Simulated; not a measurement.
CH7FSn: several calculations on one system

### Relaxation

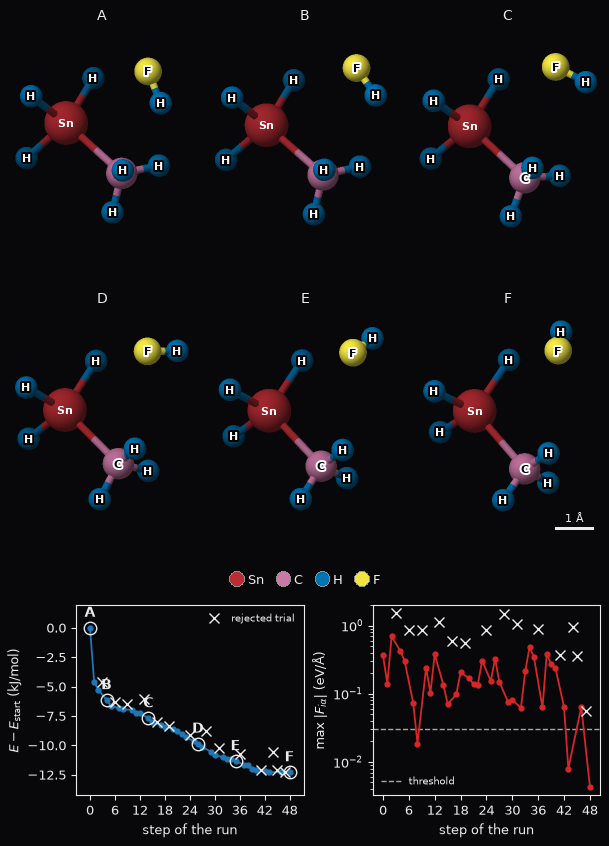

Frames of a relaxation of CH₇FSn, marked on the history of the run. Style: ball-and-stick. Shown from a free direction.

The run was meant to prepare an end point of a later path (reaction) calculation, from a guessed geometry; whether the relaxed structure still is that end point isn't judged here.

The calculation used RHF/def2-SVP. (no spin polarisation; force threshold 0.03 eV/Å; at most 50 steps)

### Describe the path.

After 34 accepted moves (48 points after the start) the energy has fallen by 12.3 kJ/mol. The largest force component goes from 0.37 to 0.0043 eV/Å. The line search rejected the trial steps at points 3, 6, 9, 13, 16, 19, 24, 28 and more of the run, counted from 0. The forces were under the threshold at step 8 (counted from 0), but the run went on from there. The atom that moves furthest after the best rigid fit is an H atom (1.48 Å). By element the largest moves are H 1.48 Å, F 0.54 Å, C 0.35 Å, Sn 0.15 Å. Some distances before and after: H–Sn 1.707 → 1.721 Å, F–H 0.908 → 0.902 Å. Among the angles between lasting bonds that change: C–Sn–H 107.5° → 110.7°, H–Sn–H 111.1° → 108.4°, H–C–H 106.9° → 109.1°. Among other motions, groups turn about C–Sn by about 55°. From step 0 to 4: an H atom moves most (0.45 Å), energy −6.15 kJ/mol. From step 4 to 14: an H atom moves most (0.40 Å), energy −1.54 kJ/mol. From step 14 to 26: H atoms move most (0.40 Å), energy −2.16 kJ/mol. From step 26 to 35: an H atom moves most (0.38 Å), energy −1.49 kJ/mol. From step 35 to 48: an H atom moves most (0.42 Å), energy −0.95 kJ/mol.

Limits of the set-up: Hartree-Fock leaves out electron correlation.

### Relaxation

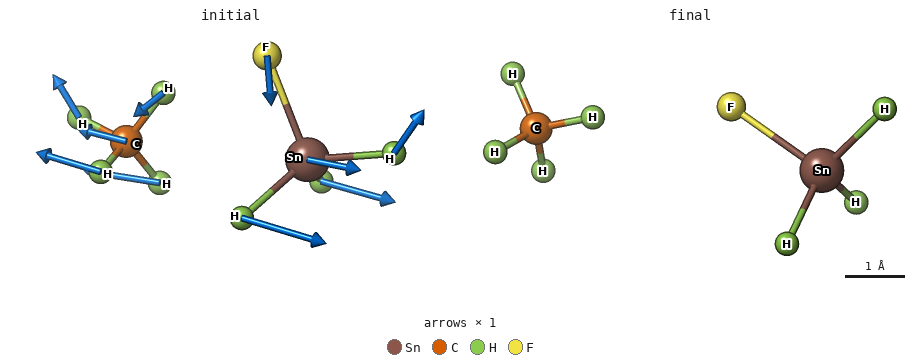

The structure of CH$_{7}$FSn before (left) and after (right) a relaxation, at one scale. The blue arrows give the displacements, at their true length.

Style: ball-and-stick. Shown at a tilt.

The run was meant to prepare an end point of a later path (reaction) calculation, from a guessed geometry; whether the relaxed structure still is that end point isn't judged here.

The calculation used RHF/def2-SVP. (no spin polarisation; force threshold 0.03 eV/Å; at most 50 steps)

Describe what moved and what it gained.

The energy falls by 4.06 kcal/mol in 29 accepted moves (35 points after the start). Largest force component: 0.86 eV/Å at the start, 0.027 eV/Å at the end. The line search rejected the trial steps at points 10, 17, 22, 29, 31, 33 of the run, counted from 0. The forces were under the threshold at step 11 (counted from 0), but the run went on from there. The largest move after the best rigid fit is that of an H atom, 1.61 Å. By element the largest moves are H 1.61 Å, Sn 1.01 Å, C 0.94 Å, F 0.88 Å. Near-neighbour distances that change, for instance: F–Sn 1.901 → 1.933 Å, C–H 1.097 → 1.090 Å.

Limits of the set-up: Hartree-Fock leaves out electron correlation.

### Path

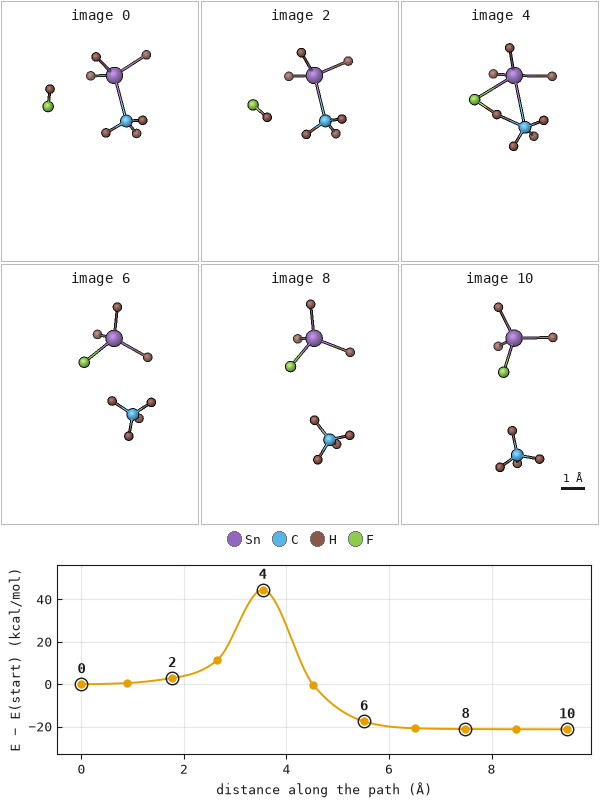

NEB run on CH7FSn, made up at the start of CH₆Sn and HF. Images are numbered from 0 (start) to 10 (end). Style: ball-and-stick. Shown at a tilt.

Method: RHF/def2-SVP. Settings: 9 movable images; climbing image; force threshold 0.03 eV/Å; iteration limit 60; starting path through a guess of the saddle point.

Describe the mechanism and the energy profile.

Answer. Breaking: F–H (0.90 → 2.61 Å), C–Sn (2.16 → 5.31 Å). Forming: C–H (3.85 → 1.09 Å), F–Sn (3.51 → 1.93 Å). Forward barrier 44.5 kcal/mol, backward barrier 65.8 kcal/mol, with image 4 at the top; the reaction energy is −21.3 kcal/mol. The band is converged.

Limits of the set-up: the start holds two separate molecules, 2.5 Å apart at their closest, whose relative position is a soft coordinate and is computed without a dispersion correction; Hartree-Fock leaves out electron correlation.

Run times: 4 timed runs behind this needed 77 s to 10 min of wall time each, on one thread of Arm Neoverse V2. Launch command: `dft run input.yaml --threads 1 --pin off --max-ram 2048MiB --backend cpu --events-out ev --progress --plain --runs-dir out`. The hosts were shared with other jobs. The program was a development build.
